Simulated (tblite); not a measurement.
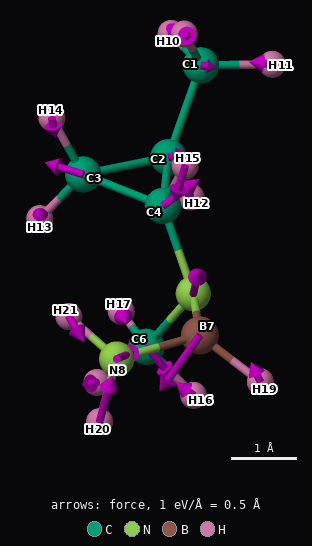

Starting geometry of C5H13BN2 with the computed forces as purple arrows. Style: ball-and-stick. Shown from a free direction.

Theory: tblite, GFN2-xTB geometry optimisation, gas phase. 

Is this structure relaxed? If not, where do the atoms go?

It isn't relaxed: the largest force vector, on the B atom, is 2.30 eV/Å. The final displacements have little in common with the starting forces (cosine between the two patterns 0.19). The energy falls by 219.8 kJ/mol in 231 geometry steps. The atom that moves furthest after the best rigid fit is an H atom (2.93 Å). By element the largest moves are H 2.93 Å, C 1.38 Å, B 1.27 Å, N 0.66 Å. Some distances before and after: B–N 1.517 → 1.401 Å, H–N 1.056 → 1.003 Å, C–H 1.123 → 1.086 Å, C–C 1.480 → 1.503 Å. Bond angles that change, for instance: B–N–H 106.8° → 123.0°, B–N–H 107.7° → 123.6°, C–N–B 112.3° → 124.3°. The run took 2.7 s on 1 thread of Arm Neoverse N1 (shared host).
